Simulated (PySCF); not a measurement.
## C3H9NP (charge −1): energy and gradient calculation

- system: C3H9NP, charge −1, SMILES CCN(C)[PH-]
- method: MP2/6-31G, RHF (PySCF 2.14.0)

The geometry comes from this level: GFN2-xTB. Figures and captions count atoms from 1; the log counts them from 0 in places.

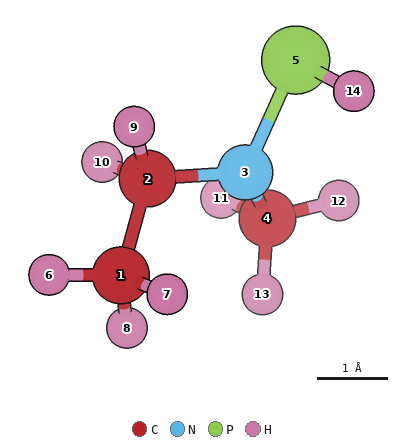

The structure (ball-and-stick view, seen at an oblique angle; atoms are numbered from 1 in the order of the input).

Input (run.py):
```python
# CCN(C)[PH-]
import pyscf.grad
from pyscf import gto, scf, mp

mol = gto.M(
    atom='geometry.xyz',
    charge=-1,
    basis='6-31g',
    verbose=3,
    max_memory=1860,
)

calc0 = scf.RHF(mol)
calc0.conv_tol = 1e-10
calc0.kernel()
if not calc0.converged:
    calc0 = calc0.newton().run(calc0.mo_coeff, calc0.mo_occ)

pt = mp.MP2(calc0, frozen=9).run()
e_tot = pt.e_tot
print(f'total energy: {e_tot:.8f} hartree')
grad = pt.Gradients().kernel()
dip = calc0.dip_moment()
pop, q = calc0.mulliken_pop()
```

File geometry.xyz:
```
14
C3H9NP
C     -1.018990    -0.827820     1.165160
C      0.300350    -0.105590     0.872790
N      0.554060     0.008970    -0.542040
C     -0.245340     1.032170    -1.166120
P      2.272090     0.000800    -1.001090
H     -1.115400    -1.013790     2.235260
H     -1.039030    -1.777460     0.635550
H     -1.870150    -0.231780     0.840120
H      1.125780    -0.681380     1.297340
H      0.281450     0.882100     1.375820
H     -0.207780     2.000000    -0.634620
H      0.120580     1.182150    -2.179590
H     -1.297330     0.713980    -1.213160
H      2.139710    -1.182350    -1.685410
```

Run on 1 thread of AMD EPYC (Zen 4), 16 GiB of memory available, shared host.

Launched with:
```bash
OMP_NUM_THREADS=1 python run.py
```

Log:
```
converged SCF energy = -513.834840377682
E(RMP2) = -514.278407311452  E_corr = -0.443566933770209
E(SCS-RMP2) = -514.28383472224  E_corr = -0.448994344558349
total energy: -514.27840731 hartree
--------------- RMP2 gradients ---------------
         x                y                z
0 C     0.0013774448    -0.0022402508    -0.0041434809
1 C     0.0052663540     0.0098254071    -0.0093948854
2 N     0.0195411532    -0.0012759392    -0.0074842002
3 C     0.0148931340    -0.0004308775     0.0079471510
4 P    -0.0519473189    -0.0288748133    -0.0028268378
5 H     0.0035861613     0.0018063120    -0.0089365516
6 H    -0.0007394960     0.0061867635     0.0038391249
7 H     0.0075588988    -0.0030425010     0.0020773113
8 H    -0.0018506468     0.0001489849    -0.0024184796
9 H    -0.0012737118    -0.0060960914    -0.0046874391
10 H     0.0000715083    -0.0083106218    -0.0030916578
11 H     0.0000956609    -0.0015225516     0.0041814446
12 H     0.0078377552    -0.0035791209     0.0010968796
13 H    -0.0044168972     0.0374052999     0.0238416208
----------------------------------------------

WARN: System has nonzero charge -1; the dipole moment is origin-dependent.
Location of origin: [0. 0. 0.]

Dipole moment(X, Y, Z, Debye): -8.95279,  0.12759,  4.08878
 ** Mulliken pop  **
pop of  0 C 1s            1.99774
pop of  0 C 2s            0.64954
pop of  0 C 3s            0.68645
pop of  0 C 2px           0.69727
pop of  0 C 2py           0.69052
pop of  0 C 2pz           0.67956
pop of  0 C 3px           0.31866
pop of  0 C 3py           0.37301
pop of  0 C 3pz           0.33638
pop of  1 C 1s            1.99785
pop of  1 C 2s            0.65496
pop of  1 C 3s            0.61505
pop of  1 C 2px           0.68853
pop of  1 C 2py           0.68396
pop of  1 C 2pz           0.64062
pop of  1 C 3px           0.25771
pop of  1 C 3py           0.31809
pop of  1 C 3pz           0.15758
pop of  2 N 1s            1.99783
pop of  2 N 2s            0.72248
pop of  2 N 3s            1.01479
pop of  2 N 2px           0.78268
pop of  2 N 2py           0.91838
pop of  2 N 2pz           0.74119
pop of  2 N 3px           0.59087
pop of  2 N 3py           0.67752
pop of  2 N 3pz           0.43175
pop of  3 C 1s            1.99768
pop of  3 C 2s            0.66427
pop of  3 C 3s            0.60654
pop of  3 C 2px           0.67487
pop of  3 C 2py           0.65548
pop of  3 C 2pz           0.69917
pop of  3 C 3px           0.27485
pop of  3 C 3py           0.24327
pop of  3 C 3pz           0.34536
pop of  4 P 1s            1.99973
pop of  4 P 2s            1.99881
pop of  4 P 3s            1.08020
pop of  4 P 4s            0.73399
pop of  4 P 2px           1.99129
pop of  4 P 2py           1.99318
pop of  4 P 2pz           1.99389
pop of  4 P 3px           0.52566
pop of  4 P 3py           0.77575
pop of  4 P 3pz           0.86706
pop of  4 P 4px           0.13371
pop of  4 P 4py           0.42920
pop of  4 P 4pz           0.72052
pop of  5 H 1s            0.54341
pop of  5 H 2s            0.36575
pop of  6 H 1s            0.53603
pop of  6 H 2s            0.31806
pop of  7 H 1s            0.54167
pop of  7 H 2s            0.34150
pop of  8 H 1s            0.53818
pop of  8 H 2s            0.29674
pop of  9 H 1s            0.54440
pop of  9 H 2s            0.38216
pop of  10 H 1s           0.54353
pop of  10 H 2s           0.38558
pop of  11 H 1s           0.53747
pop of  11 H 2s           0.30440
pop of  12 H 1s           0.54717
pop of  12 H 2s           0.36981
pop of  13 H 1s           0.53328
pop of  13 H 2s           0.64544
 ** Mulliken atomic charges  **
charge of    0C =     -0.42911
charge of    1C =     -0.01435
charge of    2N =     -0.87749
charge of    3C =     -0.16148
charge of    4P =     -0.24298
charge of    5H =      0.09084
charge of    6H =      0.14591
charge of    7H =      0.11683
charge of    8H =      0.16508
charge of    9H =      0.07344
charge of   10H =      0.07089
charge of   11H =      0.15813
charge of   12H =      0.08302
charge of   13H =     -0.17872
```

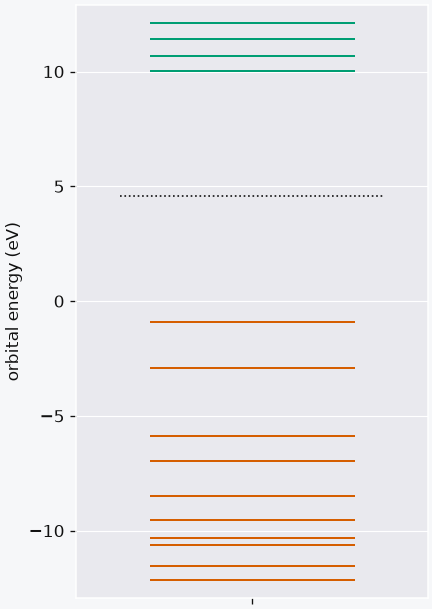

Orbital energies near the frontier (SCF reference); the dotted line parts filled from empty levels, and levels within 0.02 eV of each other stand side by side. Highest filled −0.90 eV, lowest empty 10.02 eV, 10.92 eV apart.

Key numbers:

```json
{"quantity": "outcome", "value": "converged"}
{"quantity": "total energy", "value": "−514.278407 hartree"}
{"quantity": "SCF energy", "value": "−513.834840 hartree"}
{"quantity": "correlation energy", "value": "−0.443567 hartree"}
{"quantity": "basis functions", "value": "67"}
{"quantity": "largest force", "value": "3.060 eV/Å"}
{"quantity": "HOMO of the SCF reference", "value": "−0.90 eV"}
{"quantity": "LUMO of the SCF reference", "value": "10.02 eV"}
{"quantity": "wall time", "value": "11 s"}
{"quantity": "peak memory", "value": "0.28 GiB"}
```

Remarks:

Further notes kept with the run: dipole of an ion depends on the origin.
